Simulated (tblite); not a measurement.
Run report: C3H8B2ClN, molecular dynamics (part 1 of 2)

- system: C3H8B2ClN
- method: GFN2-xTB Langevin dynamics, gas phase (tblite 0.8.0)

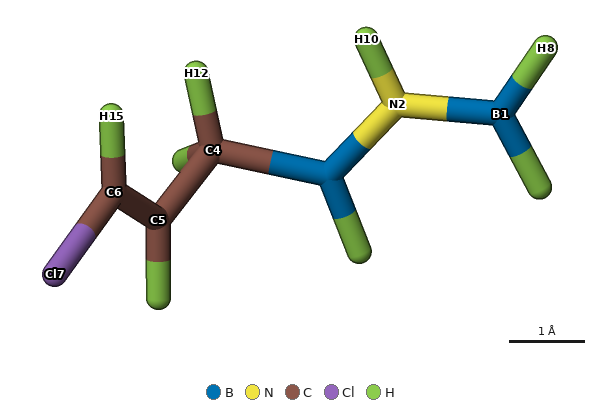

Fig. 1: The structure as given in the input (stick view, seen at a tilt; atoms are numbered from 1 in the order of the input).

## Input
```
{"job": {"kind": "md", "xc": "GFN2-xTB", "basis": "xTB", "temperature": 400, "steps": 2000, "every": 50}, "charge": 0, "multiplicity": 1}
B     -2.815491     1.041704    -0.227149
N     -1.680519     0.257386     0.063290
B     -0.738737    -0.283229    -0.832999
C      0.510422    -1.108389    -0.277243
C      1.769886    -0.370626    -0.602516
C      2.537683     0.197348     0.310828
Cl     3.964780     1.084682    -0.088315
H     -3.485911     1.427886     0.651815
H     -3.062181     1.289972    -1.341367
H     -1.510475     0.072086     1.044370
H     -0.876907    -0.101839    -1.979316
H      0.459940    -1.281915     0.799190
H      0.556017    -2.082873    -0.769593
H      2.020679    -0.288660    -1.650262
H      2.346400     0.154458     1.371699
```

The first line tells a small driver script what to run in tblite; the rest is the geometry in Å.

Launch command:
```bash
OMP_NUM_THREADS=1 python <driver script> task.json out
```

## The program's output
```
t/fs     T/K      E/eV
    0.0   319.0   -556.98120
   25.0   316.1   -556.62307
   50.0   212.0   -556.55163
   75.0   184.3   -556.37821
  100.0   262.4   -556.37788
  125.0   349.6   -556.42590
  150.0   392.6   -556.33806
  175.0   455.0   -556.30344
  200.0   467.2   -556.30456
  225.0   453.2   -556.45498
  250.0   446.5   -556.17132
  275.0   527.6   -556.31302
  300.0   450.4   -556.23430
  325.0   520.7   -556.07315
  350.0   547.6   -556.13497
  375.0   673.9   -556.03350
  400.0   676.7   -555.69702
  425.0   637.6   -555.95281
  450.0   647.1   -556.03851
  475.0   503.0   -555.77396
  500.0   503.6   -555.69675
  525.0   696.3   -556.00752
  550.0   597.2   -555.99442
  575.0   682.2   -556.03675
  600.0   770.6   -555.89473
  625.0   618.2   -555.54801
  650.0   606.4   -555.70969
  675.0   731.9   -556.22832
  700.0   794.7   -556.14496
  725.0   476.7   -556.00638
  750.0   568.9   -555.83689
  775.0   511.7   -555.74793
  800.0   551.4   -556.09780
  825.0   543.3   -556.05564
  850.0   542.2   -555.79469
  875.0   598.5   -555.86607
  900.0   781.6   -556.10472
  925.0   630.9   -555.88105
  950.0   735.3   -556.10503
  975.0   653.2   -556.23694
 1000.0   489.3   -556.24374
```

## Trajectory as extended XYZ (Å, eV, eV/Å), 31 of the 41 frames kept, from step=0 to step=40
```
15
Properties=species:S:1:pos:R:3:forces:R:3 step=0 time_fs=0.0 energy=-556.98120 temperature=319.0
B    -2.8155    1.0417   -0.2271    0.0024   0.0055  -0.0037
N    -1.6805    0.2574    0.0633    0.0025   0.0004   0.0036
B    -0.7387   -0.2832   -0.8330    0.0001  -0.0018  -0.0095
C     0.5104   -1.1084   -0.2772    0.0010   0.0028  -0.0019
C     1.7699   -0.3706   -0.6025    0.0002  -0.0012   0.0022
C     2.5377    0.1973    0.3108    0.0038  -0.0047   0.0018
Cl    3.9648    1.0847   -0.0883   -0.0055  -0.0066  -0.0010
H    -3.4859    1.4279    0.6518   -0.0036  -0.0036   0.0077
H    -3.0622    1.2900   -1.3414    0.0001  -0.0068  -0.0011
H    -1.5105    0.0721    1.0444   -0.0002   0.0026   0.0052
H    -0.8769   -0.1018   -1.9793    0.0057  -0.0046  -0.0038
H     0.4599   -1.2819    0.7992   -0.0015   0.0060   0.0018
H     0.5560   -2.0829   -0.7696   -0.0042   0.0037  -0.0063
H     2.0207   -0.2887   -1.6503   -0.0022   0.0036   0.0049
H     2.3464    0.1545    1.3717    0.0015   0.0046   0.0002
15
Properties=species:S:1:pos:R:3:forces:R:3 step=1 time_fs=25.0 energy=-556.62307 temperature=316.1
B    -2.8420    0.9557   -0.2574   -0.4958   0.1688   0.1407
N    -1.6597    0.2421    0.0284   -1.0219   0.4862   0.0310
B    -0.6920   -0.1698   -0.8651    0.7704  -0.5991  -0.8460
C     0.4986   -1.0280   -0.2642    0.6193   0.9001  -0.3098
C     1.8164   -0.4011   -0.5807    0.0710   0.2001  -0.1411
C     2.5855    0.1128    0.3623    0.0303  -0.0149   1.5256
Cl    3.9215    1.0967   -0.0826    0.4016   0.0296   0.1394
H    -3.7192    1.2221    0.4767    0.3652  -0.2767   0.5414
H    -3.0712    1.3331   -1.3215    0.3104   0.0243  -0.6666
H    -1.4818   -0.0849    0.9608   -0.2159   0.1550   0.5020
H    -0.7278   -0.0700   -2.0340   -0.2444   0.3514   0.1548
H     0.4432   -1.0940    0.8078   -0.0904  -0.4750   0.4348
H     0.4730   -1.9675   -0.7581   -0.0728  -1.1156  -0.1106
H     2.1335   -0.2736   -1.6253   -0.4233  -0.0657   0.4956
H     2.4673   -0.0008    1.5001   -0.0036   0.2316  -1.8912
15
Properties=species:S:1:pos:R:3:forces:R:3 step=3 time_fs=75.0 energy=-556.37821 temperature=184.3
B    -2.8943    0.8610   -0.3286    0.0246  -0.3435   2.3546
N    -1.7337    0.1303   -0.0590   -0.1225  -0.0171   0.3640
B    -0.6246   -0.0424   -0.8583    0.1196  -0.0135  -0.5882
C     0.5329   -1.0133   -0.3701   -1.3418   0.0720   1.7503
C     1.7750   -0.3327   -0.5563    1.4682   1.2065  -0.8101
C     2.6758   -0.0454    0.3603    0.5755   0.9132  -0.7440
Cl    3.9203    1.1609    0.0162   -0.2035  -0.5651   0.1439
H    -3.6047    1.2049    0.5257   -0.0688  -0.0471   0.4118
H    -3.2021    1.0534   -1.3510   -0.4855   0.5943  -2.6976
H    -1.5551   -0.2697    0.8417   -0.4685   0.1021   0.7055
H    -0.6268    0.4296   -1.9243    0.1759   0.0320  -0.1041
H     0.4163   -1.4598    0.6614    0.1193   0.3179  -1.1162
H     0.4189   -1.7067   -1.1402    0.0298  -1.9174  -0.9475
H     1.8648    0.1055   -1.5609    0.2202  -0.0994   0.4862
H     2.7232   -0.4210    1.3425   -0.0425  -0.2349   0.7913
15
Properties=species:S:1:pos:R:3:forces:R:3 step=4 time_fs=100.0 energy=-556.37788 temperature=262.4
B    -2.9540    0.9170   -0.2609    0.1173  -0.8714   1.8989
N    -1.7783    0.1787   -0.0165    0.5754  -1.1199   0.5919
B    -0.7125   -0.1089   -0.9133    0.4867  -0.2102   0.5295
C     0.5594   -1.0886   -0.5593   -0.7030   1.1698   1.3028
C     1.8196   -0.2547   -0.5864    0.1459  -0.5817   0.6788
C     2.7216   -0.0521    0.3843   -0.3466  -0.0593   0.4767
Cl    3.9316    1.1403    0.0644    0.3912   0.0948  -0.0348
H    -3.8980    1.0601    0.4366    0.4560  -0.3694   0.0944
H    -2.8378    1.4486   -1.1944   -0.2818   1.6630  -2.7095
H    -1.6828   -0.3322    0.8621   -0.2427   0.1596  -0.0663
H    -0.6351    0.4357   -1.9092   -0.2389   0.4542  -0.8262
H     0.3810   -1.4472    0.4639    0.4018  -0.3224  -0.1728
H     0.6029   -1.9270   -1.2348    0.1545  -0.1440  -0.2463
H     2.0111    0.2414   -1.5296   -0.0853   0.0393   0.0496
H     2.8773   -0.4041    1.4490   -0.8305   0.0978  -1.5668
15
Properties=species:S:1:pos:R:3:forces:R:3 step=5 time_fs=125.0 energy=-556.42590 temperature=349.6
B    -2.8575    0.9485   -0.1864   -0.6388  -2.0158   2.6937
N    -1.7252    0.1371   -0.0164    0.0045  -0.5133   0.8977
B    -0.7252   -0.1860   -0.9169   -0.1653   0.1202  -0.8198
C     0.5397   -1.0574   -0.6404    0.8635  -0.5372  -1.3521
C     1.7905   -0.1825   -0.6744   -0.7301  -0.6857   1.0488
C     2.6671   -0.0444    0.3235   -0.3804   0.8405  -1.7237
Cl    3.9398    1.1478    0.1313   -0.1841  -0.3606   0.2336
H    -3.7092    0.6767    0.6254    0.1554   0.4752  -0.5182
H    -2.9353    1.7724   -0.8975   -0.0787   1.5829  -1.7112
H    -1.6906   -0.4234    0.8370   -0.0866   0.4150  -0.0805
H    -0.9880    0.0634   -2.0013    0.1658   0.5679  -0.9218
H     0.4360   -1.6578    0.2282    0.3631  -0.3542   1.0603
H     0.5698   -1.8068   -1.5016    0.3190   0.8607   0.8090
H     1.8121    0.4520   -1.5368    0.3379   0.0740  -0.2569
H     2.6677   -0.5462    1.2482    0.0547  -0.4694   0.6410
15
Properties=species:S:1:pos:R:3:forces:R:3 step=7 time_fs=175.0 energy=-556.30344 temperature=455.0
B    -2.8753    0.7158   -0.0081    0.8786   0.6616   2.6918
N    -1.7168   -0.1177   -0.0010    0.7113   0.2901   0.9206
B    -0.7121   -0.1944   -0.9922   -0.7682  -0.9103   0.4697
C     0.6079   -1.0276   -0.8156    0.0034  -0.1954   1.9394
C     1.6911   -0.0123   -0.7475    0.8227   1.2469  -1.7359
C     2.7064   -0.0082    0.1000   -0.0895   0.2171   0.2709
Cl    3.9058    1.2323    0.2532   -0.0674   0.1293  -0.3702
H    -3.1783    1.1418    1.1539   -0.0471  -0.7597  -1.4359
H    -3.2884    1.3080   -0.8928   -0.1961  -0.1956  -0.7238
H    -1.3506   -0.4257    0.9392   -0.8970   0.2394  -1.2273
H    -0.8883    0.2169   -2.0210   -0.4216   0.7722  -1.2207
H     0.6044   -1.6693    0.0979    0.1730   0.5095  -0.2753
H     0.7627   -1.7233   -1.6020    0.2100  -0.3431  -1.0342
H     1.6657    0.7774   -1.6068    0.0294  -1.2803   1.6650
H     2.8790   -0.7119    0.8918   -0.3417  -0.3816   0.0659
15
Properties=species:S:1:pos:R:3:forces:R:3 step=8 time_fs=200.0 energy=-556.30456 temperature=467.2
B    -2.8447    0.7197    0.0527   -0.5903  -2.2546   1.2443
N    -1.7398   -0.1858   -0.0342    0.0989  -0.1395   0.0142
B    -0.7942   -0.3635   -1.0855    0.2705   0.4691   1.6582
C     0.6718   -0.9423   -0.9342    0.5930  -1.1202   2.6025
C     1.7803    0.0519   -0.7283   -0.1654   0.7209  -0.6007
C     2.6940    0.0209    0.2373   -0.0355   0.1406  -0.8933
Cl    3.8863    1.2767    0.2836    0.0588  -0.0182   0.1714
H    -3.6901    0.5504    0.9518    1.1978   0.4107  -0.6575
H    -3.1715    1.2302   -0.8928   -0.0897   0.9851  -0.9245
H    -1.5504   -0.8009    0.7606   -0.1193   0.5161  -0.0492
H    -0.8951    0.0506   -2.1109   -0.9122   0.9339  -1.5962
H     0.8274   -1.6976   -0.0841   -0.4221   0.7286  -0.9405
H     0.8043   -1.4769   -1.8402    0.6099  -0.5172  -0.9085
H     1.8227    0.9166   -1.4357   -0.2175  -0.7835   0.6425
H     2.9108   -0.7800    0.9157   -0.2768  -0.0719   0.2375
15
Properties=species:S:1:pos:R:3:forces:R:3 step=9 time_fs=225.0 energy=-556.45498 temperature=453.2
B    -2.8466    0.5322   -0.0252    0.3867  -0.2633   1.3724
N    -1.6632   -0.2687   -0.1017    0.1926   0.2746   0.2541
B    -0.7985   -0.3817   -1.2093    1.1763  -0.6117   1.0112
C     0.7395   -0.9783   -0.8647   -0.8241   1.3441  -0.7157
C     1.7152    0.1751   -0.7177    0.8119  -1.0784   1.5837
C     2.6733    0.1025    0.2313   -1.7241   1.1099  -1.9829
Cl    3.8557    1.3013    0.3404    0.7648   0.6403   0.1571
H    -3.5679    0.5352    0.9432    0.5327  -0.2960  -0.5200
H    -2.9760    1.3900   -0.7755   -0.2522   0.1087  -0.7109
H    -1.2375   -0.6841    0.7381   -0.8737   0.1734  -0.3036
H    -1.1867   -0.0355   -2.2403    0.1978   0.0538  -0.3431
H     0.8095   -1.6486    0.0043   -0.1227   0.2930  -0.3767
H     1.1523   -1.4552   -1.7450   -0.2172  -0.6290  -0.1969
H     1.7513    0.9578   -1.4473   -0.1506   0.0366  -0.2408
H     2.6629   -0.5669    1.0236    0.1019  -1.1561   1.0121
15
Properties=species:S:1:pos:R:3:forces:R:3 step=11 time_fs=275.0 energy=-556.31302 temperature=527.6
B    -2.9208    0.2097   -0.1744   -1.6828  -0.2871  -0.5468
N    -1.5962   -0.1738   -0.2114   -0.2232  -0.0484  -0.9389
B    -0.6716   -0.3922   -1.2296   -0.3041   0.9491   0.3506
C     0.7205   -0.9338   -0.8739    1.3955  -0.2152  -1.2787
C     1.7307    0.1662   -0.6438   -0.7933  -0.5672  -0.6269
C     2.6725    0.1095    0.2625    0.4152  -0.3402   1.9549
Cl    3.8202    1.3790    0.4186    0.3187   0.2613  -0.0210
H    -3.6135    0.2149    0.8065    0.6581   0.1464  -0.3841
H    -3.4201    0.2670   -1.2496   -0.0755   0.3976   0.3332
H    -1.1952   -0.4932    0.5987    0.7560  -0.6484   2.7956
H    -0.8312    0.1412   -2.1865   -0.4892   0.5948  -1.9830
H     0.6580   -1.5824   -0.0341    0.4856  -0.7898   0.6024
H     1.1394   -1.4445   -1.7932   -0.3618  -0.0234   1.0150
H     1.6916    0.9463   -1.3967    0.2155  -0.0209   0.2039
H     2.7690   -0.5896    1.1508   -0.3150   0.5914  -1.4761
15
Properties=species:S:1:pos:R:3:forces:R:3 step=12 time_fs=300.0 energy=-556.23430 temperature=450.4
B    -3.0466    0.1031   -0.2196   -0.1995  -0.1566   0.3974
N    -1.6473   -0.0386   -0.1591    2.1890  -0.1476   1.6456
B    -0.7211   -0.2420   -1.2232    0.7763  -0.7989   1.0727
C     0.7990   -0.9027   -0.9678   -1.5632  -1.9598   0.4025
C     1.9026    0.0091   -0.7267    0.3359   0.7263  -0.7891
C     2.7068    0.0472    0.3169    0.2908  -0.0156   0.0165
Cl    3.8009    1.3970    0.4597    0.1071  -0.4293   0.1925
H    -3.8179   -0.1792    0.6590    0.7370   0.2549  -0.2651
H    -3.4509    0.4811   -1.2314   -0.3100   0.0109  -0.4131
H    -1.1333   -0.1113    0.7853   -1.3883  -0.0551  -1.4653
H    -1.1378   -0.2579   -2.2607   -0.4730   0.2640  -1.4673
H     0.6182   -1.5109   -0.0249    0.4935   0.1723  -0.9863
H     1.1373   -1.6243   -1.8154   -0.9076   1.0883   1.1955
H     2.0437    0.6769   -1.5744    0.0552   0.3935   0.4183
H     2.7824   -0.7527    1.0546   -0.1430   0.6526   0.0452
15
Properties=species:S:1:pos:R:3:forces:R:3 step=13 time_fs=325.0 energy=-556.07315 temperature=520.7
B    -2.9946    0.2072   -0.3165    1.1234   0.2404   4.0733
N    -1.5847    0.0736   -0.1238   -1.1041  -0.0412  -3.0196
B    -0.6841   -0.1698   -1.1819    1.3128  -0.2248   1.0785
C     0.7305   -0.9660   -0.9195    0.0516  -2.0061  -0.3304
C     1.9187   -0.0562   -0.8382   -0.4693  -0.7097   1.9993
C     2.6739    0.0225    0.2644   -1.3127  -0.2069  -0.4825
Cl    3.7816    1.3230    0.4977    0.1234  -0.4043   0.1628
H    -3.5701    0.2208    0.7854    0.1448  -0.3233  -1.1824
H    -3.4758    0.6741   -1.1827   -0.7495   0.4344  -2.0065
H    -1.2235   -0.1530    0.7391    0.4779  -0.6243   2.2563
H    -0.8212    0.3093   -2.2015   -0.3576   0.2097  -0.8783
H     0.7455   -1.7553   -0.0185   -0.1433   1.7116  -1.7721
H     0.8771   -1.5763   -1.8927   -0.1931   0.5477   1.4021
H     2.0155    0.6350   -1.6067    0.2907   0.8883  -1.2650
H     2.3970   -0.6587    1.0780    0.8051   0.5087  -0.0355
15
Properties=species:S:1:pos:R:3:forces:R:3 step=15 time_fs=375.0 energy=-556.03350 temperature=673.9
B    -2.6920    0.7839   -0.1366   -0.5810  -0.5401  -0.3881
N    -1.4949   -0.0015   -0.0380   -0.8894   0.3476  -0.9503
B    -0.5574   -0.1158   -1.1113   -2.0037   2.0562  -1.1732
C     0.7535   -0.9392   -1.2060   -0.6071  -0.5211  -1.0578
C     1.8799   -0.0108   -0.9572    0.5951  -0.8940  -0.5777
C     2.5543   -0.0251    0.1867   -1.6431  -1.9502  -0.0435
Cl    3.6633    1.1300    0.5934    1.1762   0.7706   0.5413
H    -3.7749    0.6034    0.3701    1.0802  -0.2430   0.3930
H    -2.7853    1.5270   -1.0147    0.3189   0.5143  -0.2565
H    -1.5638   -0.6925    0.6775    0.5790  -0.3853   0.5931
H    -0.9066    0.5545   -2.1433    0.6663  -0.7260   1.3812
H     0.7091   -1.7118   -0.5007    0.3538  -1.2027   1.3321
H     0.7044   -1.4648   -2.1902    0.6938   0.6553   0.3800
H     2.2334    0.5111   -1.8222   -0.1865   0.7958  -0.0212
H     2.2889   -0.8649    0.8903    0.4474   1.3225  -0.1524
15
Properties=species:S:1:pos:R:3:forces:R:3 step=16 time_fs=400.0 energy=-555.69702 temperature=676.7
B    -2.6301    0.8005   -0.1326   -0.4494   1.8869   1.0177
N    -1.5193   -0.0163   -0.2539   -0.1319  -0.9065   1.5420
B    -0.5555    0.0770   -1.2199    2.5388   1.4718  -1.6548
C     0.7444   -0.9260   -1.3647   -2.0440  -1.8765   0.5016
C     1.8647   -0.1225   -0.8900    0.4452  -2.7638   4.4605
C     2.4939   -0.1562    0.3179   -0.1280  -0.3344  -1.5246
Cl    3.6402    1.1206    0.6764   -0.2229  -0.4475   0.0018
H    -3.4033    0.6324    0.7250   -0.3085  -0.4280  -0.0627
H    -2.5324    1.9127   -0.4922   -0.3338  -0.1478  -0.7174
H    -1.4461   -0.6333    0.5693    0.1542  -0.3353  -1.1463
H    -0.3816    1.1961   -1.9015   -0.7594  -1.8747   0.8857
H     0.5498   -1.9915   -0.9757    0.5434   1.5978   0.5491
H     0.8740   -1.1806   -2.3893    0.2692   0.3539  -1.2132
H     2.1380    0.5891   -1.5207    0.8959   3.1636  -2.4413
H     2.5576   -1.0012    1.0105   -0.4690   0.6405  -0.1980
15
Properties=species:S:1:pos:R:3:forces:R:3 step=17 time_fs=425.0 energy=-555.95281 temperature=637.6
B    -2.5036    0.8742    0.0500   -1.3484   1.0021  -0.1075
N    -1.5583   -0.0118   -0.4535    0.0094  -1.0416   0.4464
B    -0.4314    0.2798   -1.2321    1.1187   0.1133  -1.3081
C     0.7263   -0.8862   -1.5035   -1.5085  -0.7587   0.9946
C     1.7999   -0.1236   -0.8049    0.6046  -0.6019   0.9333
C     2.4839   -0.2890    0.3340   -0.0625   1.6911  -0.7557
Cl    3.6214    1.0601    0.7248   -0.5446  -0.8463  -0.0474
H    -3.2768    0.5951    0.9014    0.3440  -0.2271  -0.0737
H    -2.7170    1.8900   -0.5105    0.3743   0.0202   0.1741
H    -1.7276   -0.9687   -0.0842    0.7521   0.7451  -0.4737
H    -0.1473    1.4357   -1.7198   -0.8452  -1.6621   0.8314
H     0.4371   -1.9746   -1.2464    0.5285   1.6769   0.9494
H     0.9995   -1.1033   -2.5055    0.3494   0.8027  -1.2344
H     2.0097    0.8131   -1.2984    0.2672  -0.1634  -0.3864
H     2.3856   -0.9130    1.1820   -0.0390  -0.7503   0.0577
15
Properties=species:S:1:pos:R:3:forces:R:3 step=19 time_fs=475.0 energy=-555.77396 temperature=503.0
B    -2.4043    0.9051    0.1816    1.0161   1.9139   1.2385
N    -1.7026    0.1008   -0.7365   -1.0468  -1.2589   1.5651
B    -0.5918    0.3327   -1.5071    0.8122   2.3123  -1.5048
C     0.6001   -0.6662   -1.4414    2.5191   1.2046  -2.2592
C     1.9151    0.0658   -1.0170   -1.0326  -1.0739   0.6982
C     2.2550   -0.0256    0.2590    2.0017   0.1284   0.9530
Cl    3.7602    0.7414    0.9471   -0.6685  -0.0684  -0.8740
H    -3.1690    0.5827    1.0293    0.0434  -0.4351  -0.6917
H    -1.8993    2.0426    0.4508   -0.8471  -1.1753  -0.8335
H    -1.7237   -0.8906   -0.4540   -0.4661   0.4478  -0.2438
H    -0.5118    1.3995   -2.1615   -0.0537  -1.2495   0.7390
H     0.5351   -1.4216   -0.7474   -0.6552  -1.7673   1.5216
H     0.7968   -1.1561   -2.4390   -0.0980   0.5299   0.7494
H     2.5650    0.5653   -1.7105   -0.3700   0.3348  -0.1552
H     2.0369   -0.6445    1.1295   -1.1544   0.1569  -0.9026
15
Properties=species:S:1:pos:R:3:forces:R:3 step=20 time_fs=500.0 energy=-555.69675 temperature=503.6
B    -2.4268    1.0726    0.1244   -0.0907   1.9017  -1.6004
N    -1.7711    0.1861   -0.7748   -0.5831  -0.2998   1.1594
B    -0.6164    0.3456   -1.5680    0.5020   0.6338  -0.4478
C     0.6272   -0.7299   -1.4048    1.5177   1.3056  -2.2240
C     1.9071    0.0345   -1.0356    1.4401   0.2511   1.6591
C     2.3779    0.0901    0.2508   -1.6590   0.0687  -2.1621
Cl    3.7835    0.6234    1.0245    1.2321   0.6046  -0.5862
H    -3.3539    0.8602    0.8513    0.7646  -0.3501  -0.3641
H    -2.1907    2.2964   -0.1636   -0.1696  -1.5671   0.7386
H    -1.9934   -0.7863   -0.6487   -0.0720  -0.4554   0.4468
H    -0.6783    1.3838   -2.2017    0.7578  -0.8761   0.3200
H     0.4948   -1.4629   -0.6681   -0.6220  -0.8393   1.0938
H     1.0227   -1.3121   -2.3293   -1.2235   0.9552   0.9939
H     2.5386    0.4194   -1.8607   -0.5027  -0.3938   0.5940
H     1.7489   -0.0746    1.0788   -1.2919  -0.9391   0.3789
```

The tblite run behind this (15 atoms in its input) needed 67 s of wall time on one thread (processor not recorded).
